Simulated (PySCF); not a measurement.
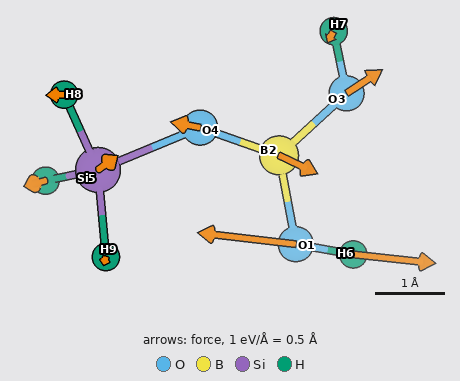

Starting geometry of BSiH$_{5}$O$_{3}$ with the computed forces as orange arrows. A ball-and-stick model, seen at a tilt.

The start comes from GFN2-xTB. Its atoms were then displaced at random by about 0.01 Å.

Theory: PBE0-D3(BJ)/def2-SVP geometry optimisation, gas phase in PySCF. 

What follows when this structure is relaxed?

It isn't relaxed: the largest force vector, on an O atom, is 3.13 eV/Å. The final displacements have little in common with the starting forces (cosine between the two patterns 0.11). Over 12 geometry steps the energy falls by 22.8 kJ/mol. The atom that moves furthest after the best rigid fit is an H atom (0.35 Å). By element the largest moves are H 0.35 Å, O 0.27 Å, B 0.08 Å, Si 0.07 Å. Some distances before and after: H–Si 1.443 → 1.491 Å, H–O 0.918 → 0.962 Å, B–O 1.327 → 1.366 Å, O–Si 1.655 → 1.674 Å. Bond angles that change, for instance: B–O–Si 139.2° → 129.0°, O–Si–H 99.0° → 106.3°, B–O–H 116.7° → 111.2°. Cost: 31 s on 1 thread of Arm Neoverse V2, on a shared host.
